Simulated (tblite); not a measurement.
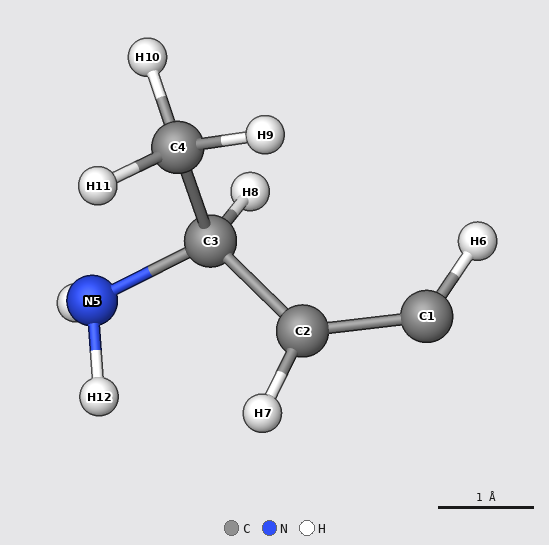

Starting structure of C$_{4}$H$_{8}$N (multiplicity 2). The picture is a ball-and-stick view, seen at a tilt.

The calculation used GFN2-xTB geometry optimisation, gas phase (tblite 0.8.0).

```xyz
13

C     2.1578   -0.6982    0.0653
C     0.9068   -0.6576    0.4761
C    -0.2055   -0.1049   -0.3223
C    -0.3160    1.3652    0.0865
N    -1.4845   -0.7136   -0.0182
H     2.5431   -0.3552   -0.8624
H     0.6453   -1.0459    1.4590
H    -0.0208   -0.2026   -1.3993
H     0.7115    1.7157    0.2950
H    -0.7728    1.9122   -0.7664
H    -0.9763    1.4633    0.9870
H    -1.3100   -1.3925    0.7695
H    -1.8829   -1.2855   -0.7874
```

Question: Predict the outcome.

Answer: After 92 geometry steps the energy has fallen by 46.6 kJ/mol. The largest move after the best rigid fit is that of H13, 0.78 Å. By element the largest moves are H 0.78 Å, C 0.37 Å, N 0.34 Å. Near-neighbour distances that change, for instance: C2–C3 1.477 → 1.552 Å, N5–H12 1.054 → 1.014 Å, C4–H11 1.121 → 1.089 Å, C1–C2 1.317 → 1.287 Å. Bond angles that change, for instance: C2–C1–H6 127.4° → 136.0°, C3–N5–H12 106.3° → 111.2°, C3–C2–H7 116.2° → 112.1°. Among other motions, groups turn about C3–N5 by about 50°, C2–C3 by about 35°, C3–C4 by about 25°.

Final geometry:

```xyz
13

C     2.0922   -1.0537   -0.0062
C     0.9800   -0.6113    0.4672
C    -0.1669    0.0278   -0.3596
C    -0.4630    1.4147    0.1987
N    -1.3620   -0.7764   -0.3335
H     2.5473   -1.1140   -0.9697
H     0.7400   -0.6681    1.5226
H     0.1566    0.1057   -1.4022
H     0.4259    2.0377    0.1478
H    -1.2574    1.8794   -0.3803
H    -0.7851    1.3455    1.2362
H    -1.6987   -0.9017    0.6149
H    -1.2132   -1.6854   -0.7536
```

After the run, drawn alike:

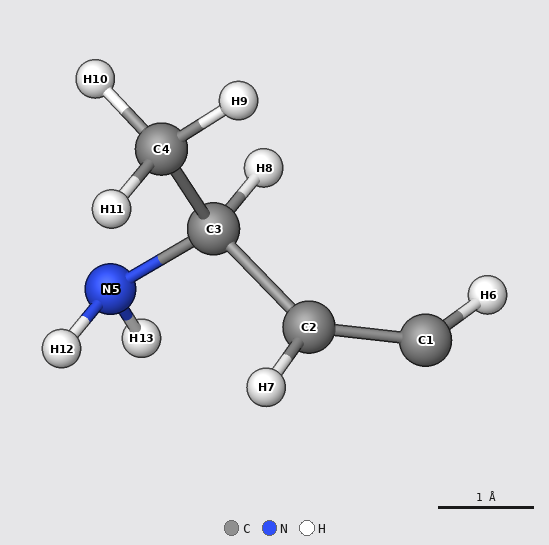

Run time: the GFN2-xTB geometry optimisation behind this (13 atoms in its input) took 0.71 s of wall time on one thread of Intel Xeon Platinum 8259CL, with a peak memory of 0.18 GiB. The host was shared, so the time is rough.
